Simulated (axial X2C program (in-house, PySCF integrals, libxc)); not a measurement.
# ZrS⁻: bond curves with and without spin–orbit coupling

Aim: find the lowest determinant of ZrS⁻, scan the bond at several levels and fit the constants, once spin-free and once with spin–orbit coupling.

Computed with an in-house X2C program for linear molecules on PySCF integrals. Level: all-electron X2C, Zr dyall-acv3z, S dyall-av3z.

All values are calculated.

## (1) The job

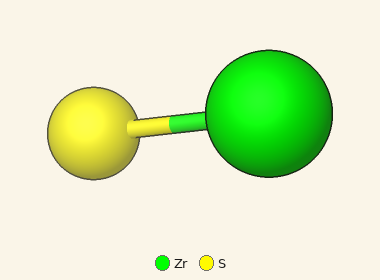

The two atoms at 2.210 Å (zirconium green, sulfur yellow).

The input, task.json:

```json
{"zs": [40, 16], "q": -1, "bas": ["dyall-acv3z", "dyall-av3z"], "levels": ["PBE0", "HF", "BHandHLYP"], "cc": true, "r0": 2.21, "thr": -1.0, "nmax": 90, "npts": 10, "nst": 2, "ntry": 6}
```

Keys: zs atomic numbers; q charge; bas basis sets; levels methods (HF also brings MP2); cc coupled cluster on or off; r0 starting distance in Å; thr threshold in hartree for freezing inner shells (an s shell follows its p shell); nmax most natural virtual spinors; npts points asked for on the curve; nst determinants followed; ntry starts of the search.

On the command line:

```sh
> python so2c.py task.json out
```

Spin-free means the one-electron spin-free X2C Hamiltonian; two-component (2c) means X2C with spin–orbit coupling and atomic mean-field two-electron Coulomb and Gaunt terms. Basis: Zr dyall-acv3z contracted to [12s13p10d6f3g], S dyall-av3z contracted to [9s8p3d2f]; Gaussian nuclei, density fitting. Masses: Zr 89.905 u, S 31.972 u.

Notation: σ, π±, δ± give the projection m of an orbital's angular momentum (0, ±1, ±2), α and β its spin, Λ and M_S the sums; ω is the projection of a spinor's total angular momentum and Ω the sum. Logs are in hartree.

The results follow Hamiltonian by Hamiltonian and level by level.

## (2) Search for the lowest determinant

Determinants are compared with PBE0 at 2.210 Å.

Spin-free determinants:

```tsv
ΔE (eV)	state	open shells
0.00	M_S = 1/2, Λ = 2	beyond closed shells: δ+α
0.54	M_S = 3/2, Λ = 3	beyond closed shells: σα, π+α, δ+α
0.60	M_S = 1/2, Λ = 1	beyond closed shells: π+α
0.62	M_S = 3/2, Λ = 1	beyond closed shells: σα, π-α, δ+α
0.86	M_S = 1/2, Λ = 0	beyond closed shells: σα
1.16	M_S = 1/2, Λ = 3	beyond closed shells: σα, π+β, δ+α
1.16	M_S = 1/2, Λ = 1	beyond closed shells: σα, π-β, δ+α
```

Two-component determinants:

| ΔE (eV) | state | open shells |
| --- | --- | --- |
| 0.00 | Ω = 3/2 | excess of +ω over −ω: ω = 3/2 |
| 0.08 | Ω = 5/2 | excess of +ω over −ω: ω = 5/2 |
| 0.61 | Ω = 1/2 | excess of +ω over −ω: ω = 1/2 |
| 0.64 | Ω = 9/2 | excess of +ω over −ω: ω = 1/2, ω = 3/2, ω = 5/2 |
| 0.64 | Ω = 1/2 | excess of +ω over −ω: ω = 1/2 |
| 0.68 | Ω = 1/2 | excess of +ω over −ω: 2 × ω = -1/2, ω = 3/2 |
| 1.17 | Ω = 5/2 | excess of +ω over −ω: ω = -1/2, 2 × ω = 3/2 |

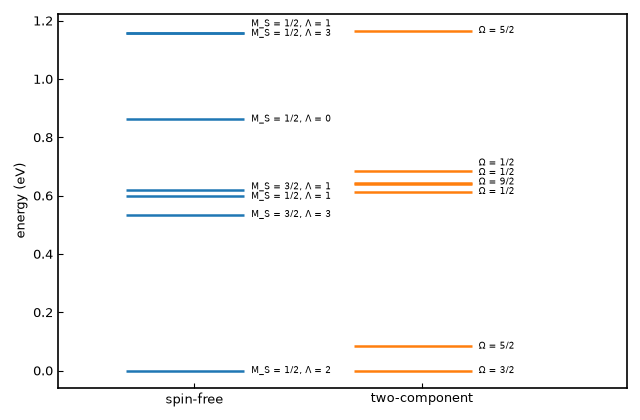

The determinants found, each set from its own lowest.

## (3) PBE0, spin-free

State followed: M_S = 1/2, Λ = 2 (beyond closed shells: δ+α). The scan is laid around 2.192 Å, a first estimate of the minimum, and this SCF restarts from the orbitals of the search.

Output at 2.192 Å:

```text
spin-free X2C-1e  PBE0
basis functions 232  fitting functions 1077  grid points 5077
iter        total energy     max residual
   1      -3994.669692339     7.84e+00
   2      -3997.254289323     3.10e-02
   3      -3997.220654713     4.77e-02
   4      -3997.291610839     7.77e-03
   5      -3997.293009115     5.17e-03
   6      -3997.294141295     4.58e-04
   7      -3997.294156395     2.02e-04
   8      -3997.294161397     1.28e-04
   9      -3997.294164873     7.86e-05
  10      -3997.294166262     5.14e-05
  11      -3997.294167102     1.38e-05
  12      -3997.294167153     4.16e-06
  13      -3997.294167155     6.79e-07
converged
one-electron -5837.75018447  Coulomb 1826.58391945  exact exchange -34.56855290  xc functional -106.06364439  nuclear repulsion 154.50429516
```

Along the bond, energies from the lowest point:

```tsv
R (Å)	E (eV)	μ (D)	HOMO (eV)	LUMO (eV)	iterations
1.907	1.7075	1.36	0.41	1.68	17
1.995	0.7940	0.90	0.22	1.69	17
2.061	0.3694	0.52	0.12	1.70	17
2.126	0.1180	0.12	0.05	1.70	17
2.192	0.0023	-0.30	-0.01	1.71	13
2.269	0.0000	-0.80	-0.09	1.71	17
2.345	0.1042	-1.31	-0.17	1.71	18
2.444	0.3479	-1.99	-0.27	1.71	18
2.565	0.7498	-2.80	-0.38	1.67	19
2.740	1.4288	-3.95	-0.53	1.42	20
```

Dipoles are positive if S is the positive end and refer to the centre of mass.

Outer orbitals at the reference distance:

```json
{"symmetry": "π+α", "occupied": "yes", "ε (eV)": "-30.21", "atomic character": "98% Zr p"}
{"symmetry": "σα", "occupied": "yes", "ε (eV)": "-29.98", "atomic character": "95% Zr p"}
{"symmetry": "π-α", "occupied": "yes", "ε (eV)": "-29.71", "atomic character": "98% Zr p"}
{"symmetry": "σβ", "occupied": "yes", "ε (eV)": "-29.59", "atomic character": "95% Zr p"}
{"symmetry": "π+β", "occupied": "yes", "ε (eV)": "-28.90", "atomic character": "98% Zr p"}
{"symmetry": "π-β", "occupied": "yes", "ε (eV)": "-28.90", "atomic character": "98% Zr p"}
{"symmetry": "σβ", "occupied": "yes", "ε (eV)": "-13.09", "atomic character": "67% S s, 12% Zr d, 9% Zr p"}
{"symmetry": "σα", "occupied": "yes", "ε (eV)": "-12.98", "atomic character": "67% S s, 12% Zr d, 10% Zr p"}
{"symmetry": "σα", "occupied": "yes", "ε (eV)": "-3.20", "atomic character": "68% S p, 21% Zr d, 4% Zr s"}
{"symmetry": "σβ", "occupied": "yes", "ε (eV)": "-3.19", "atomic character": "70% S p, 18% Zr d, 5% Zr s"}
{"symmetry": "π+α", "occupied": "yes", "ε (eV)": "-2.72", "atomic character": "63% S p, 24% Zr d, 5% Zr f"}
{"symmetry": "π-β", "occupied": "yes", "ε (eV)": "-2.70", "atomic character": "66% S p, 21% Zr d, 5% Zr f"}
{"symmetry": "π+β", "occupied": "yes", "ε (eV)": "-2.70", "atomic character": "66% S p, 21% Zr d, 5% Zr f"}
{"symmetry": "π-α", "occupied": "yes", "ε (eV)": "-2.69", "atomic character": "64% S p, 24% Zr d, 5% Zr f"}
{"symmetry": "σα", "occupied": "yes", "ε (eV)": "-0.57", "atomic character": "58% Zr s, 21% Zr d, 9% S p"}
{"symmetry": "δ+α", "occupied": "yes", "ε (eV)": "-0.23", "atomic character": "97% Zr d"}
{"symmetry": "σβ", "occupied": "yes", "ε (eV)": "-0.01", "atomic character": "62% Zr s, 20% Zr p, 7% S p"}
{"symmetry": "σβ", "occupied": "no", "ε (eV)": "1.71", "atomic character": "92% Zr p, 5% Zr s"}
{"symmetry": "π-β", "occupied": "no", "ε (eV)": "1.71", "atomic character": "98% Zr p"}
{"symmetry": "π+β", "occupied": "no", "ε (eV)": "1.71", "atomic character": "98% Zr p"}
{"symmetry": "π+α", "occupied": "no", "ε (eV)": "1.80", "atomic character": "98% Zr p"}
```

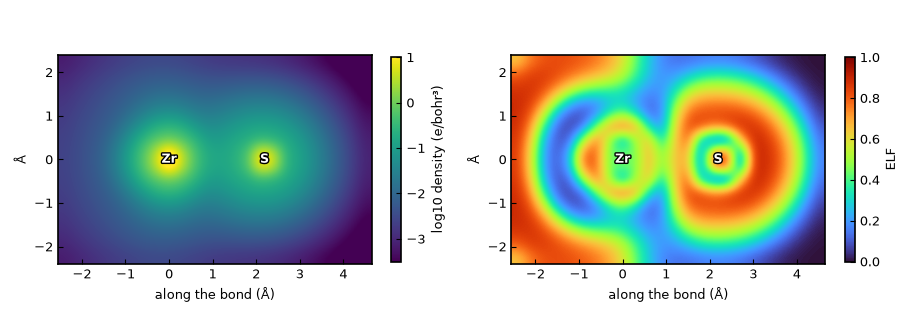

PBE0 fields in a plane through the axis, from a grid of 0.3 Å; Zr lies at z = 0 and S at z = 2.192 Å; the ELF is damped to zero where the density is low.

Re = 2.231 Å, ωe = 492 cm⁻¹, ωexe = 1.24 cm⁻¹, Be = 0.1436 cm⁻¹, De = 5.00 eV, μ = -0.55 D. ⟨S²⟩ = 0.94 against 0.75 for a pure state, so this determinant mixes spins.

## (4) HF, spin-free

The SCF at the reference distance of 2.192 Å:

```text
spin-free X2C-1e  HF
basis functions 232  fitting functions 1077  grid points 5077
iter        total energy     max residual
   1      -3994.936181452     2.67e-01
   2      -3994.964805446     1.43e-02
   3      -3994.967950221     6.66e-03
   4      -3994.970351041     3.69e-03
   5      -3994.971318025     2.88e-03
   6      -3994.972170101     2.08e-03
   7      -3994.972782974     1.44e-03
   8      -3994.973237524     6.73e-04
   9      -3994.973296882     2.74e-04
  10      -3994.973304301     1.41e-04
  11      -3994.973307051     6.53e-05
  12      -3994.973307604     2.47e-05
  13      -3994.973307696     1.89e-05
  14      -3994.973307730     9.17e-06
  15      -3994.973307742     4.42e-06
  16      -3994.973307744     1.59e-06
  17      -3994.973307745     5.48e-07
converged
one-electron -5835.80730797  Coulomb 1824.70816266  exact exchange -138.37845760  xc functional 0.00000000  nuclear repulsion 154.50429516
```

Re = 2.290 Å, ωe = 466 cm⁻¹, ωexe = 1.16 cm⁻¹, Be = 0.1363 cm⁻¹, De = 3.37 eV, μ = -0.94 D. ⟨S²⟩ = 1.43 against 0.75 for a pure state, so this determinant mixes spins.

## (5) BHandHLYP, spin-free

Output at 2.192 Å:

```text
spin-free X2C-1e  BHandHLYP
basis functions 232  fitting functions 1077  grid points 5077
iter        total energy     max residual
   1      -3997.721418808     8.50e-02
   2      -3997.723262022     5.94e-03
   3      -3997.720851072     9.19e-03
   4      -3997.724518897     8.26e-04
   5      -3997.724542671     4.51e-04
   6      -3997.724564831     2.36e-04
   7      -3997.724575091     1.65e-04
   8      -3997.724583135     1.02e-04
   9      -3997.724586095     3.29e-05
  10      -3997.724586425     1.81e-05
  11      -3997.724586498     8.77e-06
  12      -3997.724586511     3.30e-06
  13      -3997.724586513     1.92e-06
converged
one-electron -5837.61143889  Coulomb 1826.46738184  exact exchange -69.15460685  xc functional -71.93021778  nuclear repulsion 154.50429516
```

Re = 2.245 Å, ωe = 490 cm⁻¹, ωexe = 1.22 cm⁻¹, Be = 0.1418 cm⁻¹, De = 4.40 eV, μ = -1.49 D. ⟨S²⟩ = 0.87 against 0.75 for a pure state, so this determinant mixes spins.

## (6) MP2 and beyond, spin-free

Correlated methods: 11 electrons correlated (frozen shells, counted by type: Zr 4 s, 3 p, 1 d; S 2 s, 1 p), 325 virtual spinors in MP2, 90 natural virtuals in coupled cluster.

Output of the correlated part at 2.192 Å:

```text
correlated 11  virtual 325  natural virtual 90  E(MP2) -0.260773993  MP2 remainder -0.014047164
iter   CCSD correlation   residual
   1     -0.252443918   1.83e-01
   2     -0.261768194   1.05e-01
   3     -0.267871037   6.86e-02
   4     -0.269420707   3.94e-02
   5     -0.270514829   2.12e-02
   6     -0.270929124   1.08e-02
   7     -0.271048229   4.89e-03
   8     -0.271124429   2.13e-03
   9     -0.271092035   9.44e-04
  10     -0.271104678   4.32e-04
  11     -0.271099669   2.25e-04
  12     -0.271102901   1.27e-04
  13     -0.271103245   7.00e-05
  14     -0.271103009   3.86e-05
  15     -0.271102803   2.19e-05
  16     -0.271102515   1.34e-05
  17     -0.271102327   8.24e-06
  18     -0.271102197   5.15e-06
  19     -0.271102063   2.91e-06
  20     -0.271102041   1.63e-06
  21     -0.271101993   9.65e-07
  22     -0.271101974   5.60e-07
(T) -0.019284521  T1 0.0905  D1 0.2431  max T2 0.176
```

T1 in the output is the amplitude norm over the root of the electron number; divide by √2 for the Lee–Taylor value.

MP2: No constants are quoted: the reference is strongly spin-contaminated.

CCSD: Re = 2.264 Å, ωe = 486 cm⁻¹, Be = 0.1395 cm⁻¹, De = 4.69 eV. T1 at Re = 0.064 (Lee–Taylor, the printed value over √2).

CCSD(T): Re = 2.266 Å, ωe = 484 cm⁻¹, Be = 0.1392 cm⁻¹, De = 4.92 eV. T1 at Re = 0.064 (Lee–Taylor, the printed value over √2).

## (7) A higher determinant, spin-free

State: M_S = 3/2, Λ = 3 (beyond closed shells: σα, π+α, δ+α).

Output at the reference distance:

```text
spin-free X2C-1e  PBE0
basis functions 232  fitting functions 1077  grid points 5077
iter        total energy     max residual
   1      -3994.711571505     7.88e+00
   2      -3997.223344732     3.65e-02
   3      -3997.115496034     7.63e-02
   4      -3997.263982034     1.55e-02
   5      -3997.272966195     5.15e-03
   6      -3997.274006190     2.63e-03
   7      -3997.274200530     4.35e-04
   8      -3997.274209744     2.15e-04
   9      -3997.274211921     3.83e-05
  10      -3997.274212031     1.84e-05
  11      -3997.274212055     6.39e-06
  12      -3997.274212059     2.73e-06
  13      -3997.274212060     6.45e-07
converged
one-electron -5838.13343552  Coulomb 1827.03334143  exact exchange -34.58500969  xc functional -106.09340344  nuclear repulsion 154.50429516
```

```tsv
R (Å)	E above the lowest PBE0 point (eV)
1.907	2.314
1.995	1.394
2.061	0.957
2.126	0.686
2.192	0.545
2.269	0.507
2.345	0.571
2.444	0.757
2.565	1.087
```

Re = 2.255 Å, ωe = 457 cm⁻¹, ωexe = 1.23 cm⁻¹, Be = 0.1405 cm⁻¹, μ = -1.85 D. Te = 0.52 eV.

(Continued in part 2 of 2.)

Cost: 13 timed runs behind this (inputs of 2 atoms) took 5.6 to 59 s of wall time each (median 16 s), on one thread of Arm Neoverse V1. The hosts were shared with other jobs, which can slow a run.
